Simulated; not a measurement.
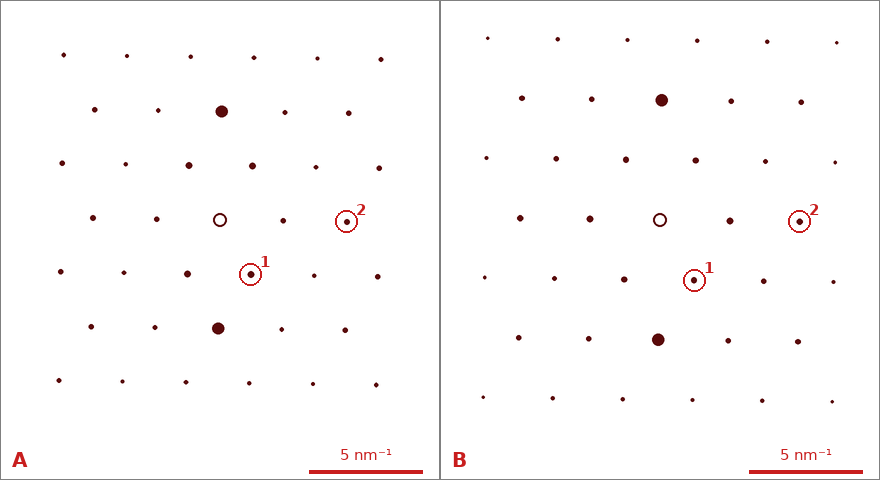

Kinematic electron diffraction patterns (300 kV, B = 0.5 Å², same scale) along [101] of the run's own cell, for the start and the end of one relaxation of Al4Zn5Sb2 with DFT, PAW plane waves, r2scan. k mesh 6×6×6. The start is a generated model structure, and the relaxation ends in the nearest stationary point of its symmetry, not necessarily the ground state. Spot 1 is -1 1 1 and spot 2 is -2 0 2 in both.

Start structure:

```yaml
crystal:
  lattice:
    - [3.77341, 0.00000, 0.00000]
    - [-1.88670, 3.26787, 0.00000]
    - [-1.88670, 1.08929, 15.50549]
  atoms:
    - { symbol: Sb, position: [0.62980, 0.37020, 0.88940] }
    - { symbol: Al, position: [0.17520, 0.82480, 0.52560] }
    - { symbol: Al, position: [0.35200, 0.64800, 0.05600] }
    - { symbol: Zn, position: [0.00000, 0.00000, 0.00000] }
    - { symbol: Zn, position: [0.26600, 0.73400, 0.79800] }
    - { symbol: Al, position: [0.06960, 0.93040, 0.20880] }
    - { symbol: Sb, position: [0.89840, 0.10160, 0.69520] }
    - { symbol: Zn, position: [0.53030, 0.46970, 0.59090] }
    - { symbol: Zn, position: [0.39930, 0.60070, 0.19790] }
    - { symbol: Al, position: [0.45020, 0.54980, 0.35060] }
    - { symbol: Zn, position: [0.12830, 0.87170, 0.38490] }
```

Which pattern belongs to the start structure, and which to the relaxed one?

B is the start: its cell gives d(1) = 3.260 Å, d(2) = 1.618 Å and an angle of 59.8°. A is the relaxed structure, with d(1) = 3.593 Å (+10.2 %), d(2) = 1.779 Å (+10.0 %) and 59.7°.

Name reflections whose intensity changes strongly on relaxation.

1 0 -1 goes from 8.5 to 2.4 % of the strongest spot.

Summarise the relaxation behind the change.

The volume changed by +16.5 % to 20.25 Å³ an atom; with the mean shift removed, the atoms moved by up to 1.30 Å relative to the cell; the space group went from R3m (No. 160) to R-3m (No. 166); the free energy fell by 560 meV an atom. Relaxed cell: a = 4.163 Å, b = 4.163 Å, c = 15.038 Å, α = 82.04°, β = 97.96°, γ = 120.00°.

Cost: the run behind this (11 atoms in its input) needed 20 min on 2 threads of Arm Neoverse V2, with a peak memory of 1.1 GiB. The command was `dft run input.yaml --threads 2 --pin off --max-ram 2560MiB --backend cpu --events-out ev --progress --plain --runs-dir out`. The host was shared, so the time is rough. The program was a development build.
